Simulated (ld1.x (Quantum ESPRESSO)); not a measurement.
# A PAW potential for boron, from input to tests

Aim: build the potential from the settings below, then test how well it stands in for the atom: other configurations, scattering, ghost states and the plane-wave cutoff that it needs.

Program: ld1.x (Quantum ESPRESSO) 7.5. Reference atom: PBEsol, scalar-relativistic, spherical and spin-unpolarised. All values are calculated.

### 1 Settings

The settings as typed:

| Item | Value |
| --- | --- |
| element | boron (B, Z = 5) |
| type | PAW |
| frozen core | [He] |
| valence charge | 3 |
| reference configuration | 2s2 2p1 |
| partial waves | 2s (bound): rcut 1.25, rcutus 1.35 bohr; 2s channel at 0.1 Ry: rcut 1.25, rcutus 1.35 bohr; 2p (bound): rcut 2.80, rcutus 3.35 bohr; 2p channel at 0.45 Ry: rcut 2.80, rcutus 3.35 bohr; 3d channel at 0.05 Ry: rcut 2.65, rcutus 3.10 bohr; 3d channel at 2.35 Ry: rcut 2.65, rcutus 3.10 bohr |
| local potential | all-electron potential smoothed inside 1.50 bohr (lloc = -1) |
| core correction | a·sin(br)/r model core inside 1.25 bohr |
| augmentation charge | PSQ, inside the norm-conserving radii |

### 2 The generation run

B.in reads:

```
 &input
   title='B', zed=5., rel=1, dft='PBESOL', iswitch=3,
   config='[He] 2s2 2p1 3d-2',
   nld=3, rlderiv=3.65, eminld=-3.0, emaxld=5.0, deld=0.02
 /
 &inputp
   pseudotype=3, lpaw=.true., tm=.true., lloc=-1, rcloc=1.50,
   nlcc=.true., rcore=1.25,
   which_augfun='PSQ', rmatch_augfun_nc=.true.,
   file_pseudopw='B.UPF', file_wfcaegen='ae.wfc', file_wfcncgen='nc.wfc', file_beta='beta', file_chi='chi', file_wfcusgen='us.wfc'
 /
6
2S  1  0   2.00   0.00  1.25  1.35  0.0
2S  1  0   0.00   0.10  1.25  1.35  0.0
2P  2  1   1.00   0.00  2.80  3.35  0.0
2P  2  1   0.00   0.45  2.80  3.35  0.0
3D  3  2  -2.00   0.05  2.65  3.10  0.0
3D  3  2  -2.00   2.35  2.65  3.10  0.0
 &test
   configts(1)='2s2 2p1'
 /
```

Command:

```sh
$ ld1.x < B.in > B.out
```

The output, B.out (without the banner and most projector matrices):

```text
     Program LD1 v.7.5
     --------------------------- All-electron run ----------------------------

     B
     scalar relativistic calculation

     atomic number is  5.00
     dft =PBESOL   lsd =0 sic =0 latt =0  beta=0.20 tr2=1.0E-14
     Exchange-correlation= PBESOL
                           (   1   4  10   8   0   0   0)
     mesh =1059 r(mesh) = 101.04461 a.u. xmin = -7.00 dx = 0.01250
     1 Ry =  13.60569312 eV, c = 137.03599908

     n l     nl                  e(Ry)          e(Ha)          e(eV)
     1 0     1S 1( 2.00)       -13.1966        -6.5983      -179.5488
     2 0     2S 1( 2.00)        -0.6880        -0.3440        -9.3611
     2 1     2P 1( 1.00)        -0.2613        -0.1307        -3.5553

     final scf error:  5.9E-15 reached in  38 iterations

     Etot =     -48.939619 Ry,     -24.469810 Ha,    -665.857443 eV

     Ekin =      48.734958 Ry,      24.367479 Ha,     663.072881 eV
     Encl =    -113.420501 Ry,     -56.710251 Ha,   -1543.164533 eV
     Eh   =      23.055873 Ry,      11.527936 Ha,     313.691127 eV
     Exc  =      -7.309949 Ry,      -3.654974 Ha,     -99.456918 eV

     normalization and overlap integrals

     s(1S/1S) =  1.000000  <r> =   0.3303  <r2> =    0.1482  r(max) =   0.2103
     s(2S/2S) =  1.000000  <r> =   1.9587  <r2> =    4.6280  r(max) =   1.5152
     s(2P/2P) =  1.000000  <r> =   2.3021  <r2> =    6.8779  r(max) =   1.5929

     ------------------------ End of All-electron run ------------------------

     --------------------- Generating PAW atomic setup --------------------

      Generating local potential from pseudized AE potential:
      Matching radius rcloc =   1.5000

      Local pseudo, rcloc= 1.515 Estimated cut-off energy=    10.35 Ry

      Computing core charge for nlcc:

       r > 1.26 : true rho core
       r < 1.26 : rho core = a sin(br)/r    a=   0.05  b=   2.25

      Integrated core pseudo-charge :   0.03
      Wfc-us  2S rcutus= 1.337  Estimated cut-off energy=    24.12 Ry
      Wfc-us  2S rcutus= 1.337  Estimated cut-off energy=    25.35 Ry
      Wfc-us  2P rcutus= 3.372  Estimated cut-off energy=     7.07 Ry
      Wfc-us  2P rcutus= 3.372  Estimated cut-off energy=    14.14 Ry
      Wfc-us  3D rcutus= 3.129  Estimated cut-off energy=    10.47 Ry
      Wfc-us  3D rcutus= 3.129  Estimated cut-off energy=    18.62 Ry

     Required augmentation: PSQ   radius:    3.350000

     Q pseudized with Bessel functions
     Expected ecutrho=     156.0557 due to l1=  0   l2=  2

     Estimated PAW energy =  -10.686100 Ryd

     The PAW screened D coefficients
     0.51293     0.53996     0.00000     0.00000     0.00000     0.00000
     0.53996     0.56826     0.00000     0.00000     0.00000     0.00000
     0.00000     0.00000    -0.18991     0.01945     0.00000     0.00000
     0.00000     0.00000     0.01945    -0.38636     0.00000     0.00000
     0.00000     0.00000     0.00000     0.00000    -0.00093    -0.00422
     0.00000     0.00000     0.00000     0.00000    -0.00422     0.01124

     The PAW descreened D coefficients (US)
     0.46012     0.47403     0.00000     0.00000     0.00000     0.00000
     0.47403     0.48817     0.00000     0.00000     0.00000     0.00000
     0.00000     0.00000     0.65206     0.21617     0.00000     0.00000
     0.00000     0.00000     0.21617    -1.40721     0.00000     0.00000
     0.00000     0.00000     0.00000     0.00000     0.00831     0.02545
     0.00000     0.00000     0.00000     0.00000     0.02545     0.07843

     ------------------- End of pseudopotential generation -------------------

     [... the all-electron block is printed once more ...]


     Computing logarithmic derivative in   3.65769
     Computing logarithmic derivative in   3.65769
     Computing the partial wave expansion
     R is outside the sphere for l=    0 j= 0.00
     R is outside the sphere for l=    0 j= 0.00
     R is outside the sphere for l=    1 j= 0.00
     R is outside the sphere for l=    1 j= 0.00
     R is outside the sphere for l=    2 j= 0.00
     R is outside the sphere for l=    2 j= 0.00

     ---------------------- Testing the pseudopotential ----------------------

     B
     scalar relativistic calculation

     atomic number is  5.00   valence charge is  3.00
     dft = SLA  PW   PSX  PSC   lsd =0 sic =0 latt =0  beta=0.20 tr2=1.0E-14
     mesh =1059 r(mesh) = 101.04461 xmin = -7.00 dx = 0.01250

     n l     nl             e AE (Ry)        e PS (Ry)    De AE-PS (Ry)
     1 0     2S   1( 2.00)       -0.68803       -0.68803        0.00000
     2 1     2P   1( 1.00)       -0.26131       -0.26131        0.00000

     eps = 6.4E-15  iter =  3

     Etot =     -48.939619 Ry,     -24.469810 Ha,    -665.857443 eV
     Etotps =   -10.686108 Ry,      -5.343054 Ha,    -145.391909 eV

     Ekin =       5.604903 Ry,       2.802452 Ha,      76.258595 eV
     Encl =     -12.968042 Ry,      -6.484021 Ha,    -176.439199 eV
     Ehrt =       3.986979 Ry,       1.993489 Ha,      54.245611 eV
     Ecxc =      -7.309948 Ry,      -3.654974 Ha,     -99.456915 eV
     (Ecc =      -0.010091 Ry,      -0.005045 Ha,      -0.137293 eV)

     ---------------------- End of pseudopotential test ----------------------
```

Run time: 1.1 s. Hardware: 1 thread of Neoverse-V2, shared host. This counts the later configuration tests of the new file too.

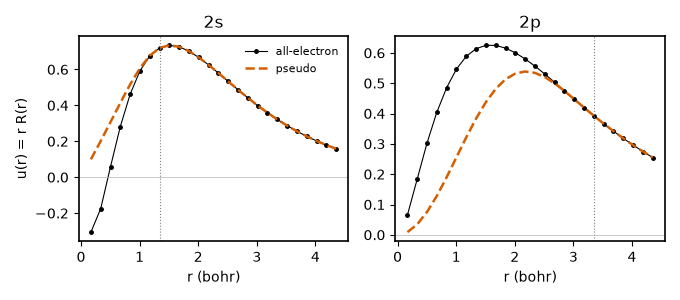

Bound waves of the atom and their pseudo partners (2s, 2p), with the matching radii dotted. The curves join 26 sampled radii.

### 3 Transferability test

B.test.in reads:

```
 &input
   title='B', zed=5., rel=1, dft='PBESOL', iswitch=2,
   config='[He] 2s2 2p1 3d-2'
 /
 &test
   file_pseudo='B.UPF', nconf=8,
   configts(1)='2s2 2p1',
   configts(2)='2s2 2p0',
   configts(3)='2s1 2p0',
   configts(4)='2s2 2p0.5',
   configts(5)='2s1 2p2',
   configts(6)='2s1 2p1',
   configts(7)='2s2 2p1.3',
   configts(8)='2s0 2p3'
 /
```

Command:

```sh
$ ld1.x < B.test.in > B.test.out
```

B.test.out, the pseudopotential blocks, each with the warnings that came before it:

```text
     ---------------------- Testing the pseudopotential ----------------------

     B
     scalar relativistic calculation

     atomic number is  5.00   valence charge is  3.00
     dft =SLA  PW   PSX  PSC   lsd =0 sic =0 latt =0  beta=0.20 tr2=1.0E-14
     mesh =1059 r(mesh) = 101.04461 xmin = -7.00 dx = 0.01250

     n l     nl             e AE (Ry)        e PS (Ry)    De AE-PS (Ry)
     1 0     2S   1( 2.00)       -0.68803       -0.68803        0.00000
     2 1     2P   1( 1.00)       -0.26131       -0.26131        0.00000

     eps = 4.2E-15  iter =  3

     Etot =     -48.939619 Ry,     -24.469810 Ha,    -665.857443 eV
     Etotps =   -10.686108 Ry,      -5.343054 Ha,    -145.391909 eV

     Ekin =       5.604903 Ry,       2.802452 Ha,      76.258595 eV
     Encl =     -12.968042 Ry,      -6.484021 Ha,    -176.439199 eV
     Ehrt =       3.986979 Ry,       1.993489 Ha,      54.245611 eV
     Ecxc =      -7.309948 Ry,      -3.654974 Ha,     -99.456915 eV
     (Ecc =      -0.010091 Ry,      -0.005045 Ha,      -0.137293 eV)

     ---------------------- End of pseudopotential test ----------------------

     ---------------------- Testing the pseudopotential ----------------------

     B
     [...]
     n l     nl             e AE (Ry)        e PS (Ry)    De AE-PS (Ry)
     1 0     2S   1( 2.00)       -1.42426       -1.42471        0.00045
     2 1     2P   1( 0.00)       -0.97362       -0.98313        0.00951  !

     eps = 9.1E-15  iter =  9

     Etot =     -48.341382 Ry,     -24.170691 Ha,    -657.718009 eV
     Etotps =   -10.087978 Ry,      -5.043989 Ha,    -137.253930 eV
     dEtot_ae =       0.598237 Ry
     dEtot_ps =       0.598130 Ry,   Delta E=       0.000107 Ry

     [...]
     ---------------------- End of pseudopotential test ----------------------

     Warning: n=2, l=1 expected 0 nodes, found 1
     ---------------------- Testing the pseudopotential ----------------------

     B
     [...]
     n l     nl             e AE (Ry)        e PS (Ry)    De AE-PS (Ry)
     1 0     2S   1( 1.00)       -2.29896       -2.30016        0.00120
     2 1     2P   1( 0.00)       -1.85728       -1.85728        0.00000

     eps = 8.2E-15  iter = 13

     Etot =     -46.484682 Ry,     -23.242341 Ha,    -632.456312 eV
     Etotps =    -8.230468 Ry,      -4.115234 Ha,    -111.981223 eV
     dEtot_ae =       2.454938 Ry
     dEtot_ps =       2.455640 Ry,   Delta E=      -0.000702 Ry

     [...]
     ---------------------- End of pseudopotential test ----------------------

     ---------------------- Testing the pseudopotential ----------------------

     B
     [...]
     n l     nl             e AE (Ry)        e PS (Ry)    De AE-PS (Ry)
     1 0     2S   1( 2.00)       -1.03096       -1.02636       -0.00459
     2 1     2P   1( 0.50)       -0.58868       -0.58603       -0.00265

     eps = 7.8E-15  iter = 16

     Etot =     -48.729751 Ry,     -24.364876 Ha,    -663.002041 eV
     Etotps =   -10.477487 Ry,      -5.238744 Ha,    -142.553478 eV
     dEtot_ae =       0.209868 Ry
     dEtot_ps =       0.208621 Ry,   Delta E=       0.001247 Ry

     [...]
     ---------------------- End of pseudopotential test ----------------------

     ---------------------- Testing the pseudopotential ----------------------

     B
     [...]
     n l     nl             e AE (Ry)        e PS (Ry)    De AE-PS (Ry)
     1 0     2S   1( 1.00)       -0.72373       -0.72260       -0.00112
     2 1     2P   1( 2.00)       -0.29522       -0.29419       -0.00103

     eps = 4.5E-15  iter = 14

     Etot =     -48.511915 Ry,     -24.255957 Ha,    -660.038223 eV
     Etotps =   -10.258543 Ry,      -5.129271 Ha,    -139.574586 eV
     dEtot_ae =       0.427705 Ry
     dEtot_ps =       0.427565 Ry,   Delta E=       0.000139 Ry

     [...]
     ---------------------- End of pseudopotential test ----------------------

     ---------------------- Testing the pseudopotential ----------------------

     B
     [...]
     n l     nl             e AE (Ry)        e PS (Ry)    De AE-PS (Ry)
     1 0     2S   1( 1.00)       -1.43189       -1.42032       -0.01158  !
     2 1     2P   1( 1.00)       -0.98226       -0.97617       -0.00608  !

     eps = 5.2E-15  iter = 11

     Etot =     -47.891210 Ry,     -23.945605 Ha,    -651.593113 eV
     Etotps =    -9.645096 Ry,      -4.822548 Ha,    -131.228217 eV
     dEtot_ae =       1.048409 Ry
     dEtot_ps =       1.041012 Ry,   Delta E=       0.007397 Ry

     [...]
     ---------------------- End of pseudopotential test ----------------------

     ---------------------- Testing the pseudopotential ----------------------

     B
     [...]
     n l     nl             e AE (Ry)        e PS (Ry)    De AE-PS (Ry)
     1 0     2S   1( 2.00)       -0.51340       -0.51915        0.00575  !
     2 1     2P   1( 1.30)       -0.09855       -0.10435        0.00580  !

     eps = 4.5E-15  iter = 14

     Etot =     -48.992867 Ry,     -24.496434 Ha,    -666.581914 eV
     Etotps =   -10.740233 Ry,      -5.370116 Ha,    -146.128307 eV
     dEtot_ae =      -0.053248 Ry
     dEtot_ps =      -0.054124 Ry,   Delta E=       0.000877 Ry

     [...]
     ---------------------- End of pseudopotential test ----------------------

     ---------------------- Testing the pseudopotential ----------------------

     B
     [...]
     n l     nl             e AE (Ry)        e PS (Ry)    De AE-PS (Ry)
     1 0     2S   1( 0.00)       -0.75347       -0.75184       -0.00163
     2 1     2P   1( 3.00)       -0.32404       -0.32151       -0.00252

     eps = 5.9E-15  iter = 10

     Etot =     -48.082880 Ry,     -24.041440 Ha,    -654.200912 eV
     Etotps =    -9.829198 Ry,      -4.914599 Ha,    -133.733051 eV
     dEtot_ae =       0.856739 Ry
     dEtot_ps =       0.856910 Ry,   Delta E=      -0.000171 Ry

     [...]
     ---------------------- End of pseudopotential test ----------------------
```

Energies count from the reference configuration 2s2 2p1; the error is all-electron less pseudo. A star marks tests that logged a warning.

| valence configuration | charge | ΔE all-electron (eV) | error AE − PS (meV) |
| --- | --- | --- | --- |
| 2s2 2p0 | +1 | 8.139 | +1.5 |
| 2s1 2p0 * | +2 | 33.401 | -9.6 |
| 2s2 2p0.5 | +0.5 | 2.855 | +17 |
| 2s1 2p2 | 0 | 5.819 | +1.9 |
| 2s1 2p1 | +1 | 14.264 | +101 |
| 2s2 2p1.3 | -0.3 | -0.724 | +12 |
| 2s0 2p3 | 0 | 11.657 | -2.3 |

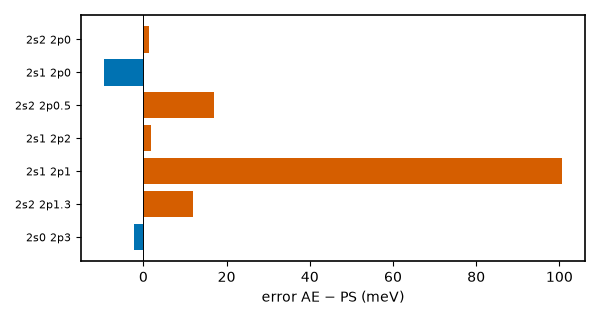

Error of the potential in each test configuration.

### 4 Logarithmic derivatives

Taken from the files of the generation run. The phase is arctan(r·u′/u) with u = r·R, unwrapped, with energies in Ry. A pole is an energy at which the radial function vanishes at the test radius. The pseudo phase is shifted by a multiple of π to meet the all-electron one at the reference energy. Levels narrower than the energy grid can be missing from the poles. Left out: p, d, where the overlap operator is not positive , so their phases aren't trusted. The last column is the largest difference on the grid between −1 and +1 Ry.

```tsv
channel	radius (bohr)	reference (Ry)	poles AE	poles PS	window around the reference with phases within 0.05 rad (Ry)	largest difference near zero (rad)
s	3.66	-0.69	-0.57, 2.19	-0.57, 2.19	the whole range	0.000
```

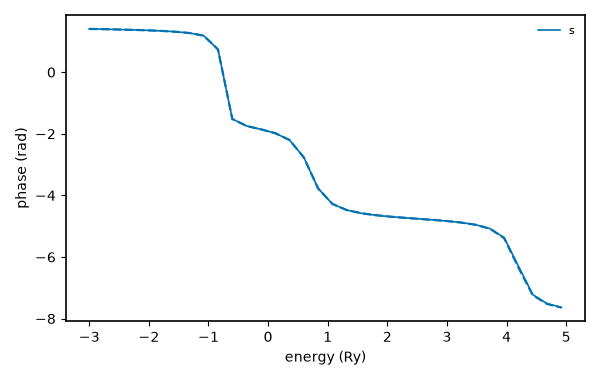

Phases by channel: all-electron solid, pseudo dashed.

### 5 Plane-wave convergence, by spherical Bessel functions

This step uses the generator's waves and projectors in a separate script. Basis: spherical Bessel functions vanishing at 20 bohr, q² up to the cutoff; potential fixed at the reference.

No cutoffs are read. The overlap operator is not positive in p, d (lowest eigenvalue -1.580), so the test is not defined there. The ghost test is not conclusive.

### 6 Outcome

```
                                                quantity                  value
                                                 cutoffs         not determined
                                            bound ghosts         not determined
                            largest test error (AE − PS)  +101 meV, for 2s1 2p1
largest phase difference near zero energy, channels read              0.000 rad
         lowest eigenvalue of the overlap (Bessel basis)             -1.580 (p)
               density cutoff estimated by the generator                 156 Ry
```

In words: The overlap operator is not positive definite in p, d, so a plane-wave run would break down once the basis is large enough. By total energies transferability is poor: the largest error is 101 meV on 14.3 eV, for 2s1 2p1. No cutoffs are read. Ghosts could not be judged. Near zero energy the phases of the channels with partial waves that could be evaluated agree within 0.001 rad.
